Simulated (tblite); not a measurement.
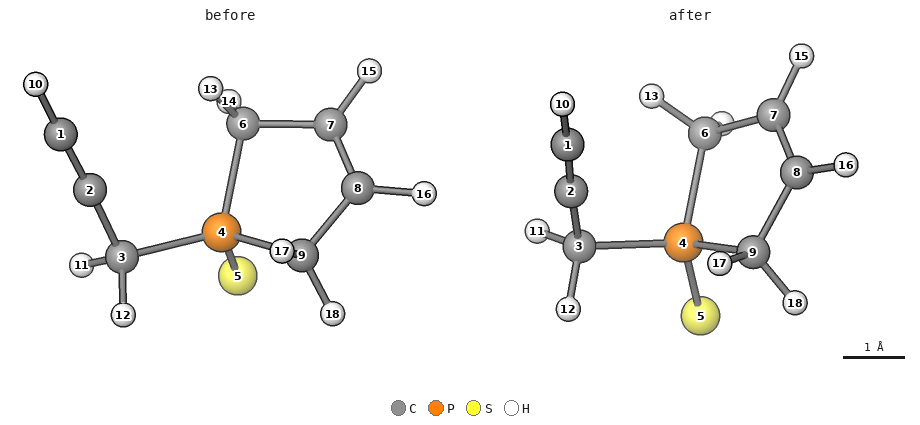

The structure of C₇H₉PS before (left) and after (right) a relaxation, at one scale.

The picture is a ball-and-stick view, seen from a free direction.

Method: tblite 0.8.0, GFN2-xTB geometry optimisation, gas phase. 

Question: What changed between the two?

Answer: Over 86 geometry steps the energy falls by 174.4 kJ/mol. H10 moves most after the best rigid fit: 1.36 Å. Largest moves by element: H 1.36 Å, C 0.92 Å, S 0.69 Å, P 0.31 Å. Near-neighbour distances that change, for instance: P4–S5 1.721 → 1.937 Å, C3–P4 1.786 → 1.859 Å, P4–C9 1.798 → 1.855 Å, C8–H16 1.128 → 1.079 Å. Bond angles that change, for instance: C3–P4–C9 115.0° → 105.5°, C3–P4–C6 114.2° → 105.5°, S5–P4–C6 110.7° → 117.2°. Groups turn about C3–P4 by about 30°, P4–C6 by about 25°, P4–C9 by about 25°.

Time and hardware: the GFN2-xTB geometry optimisation behind this (18 atoms in its input) took 1.2 s of wall time on one thread of Arm Neoverse N1, with a peak memory of 0.18 GiB. The host was shared with other jobs, which can slow a run.
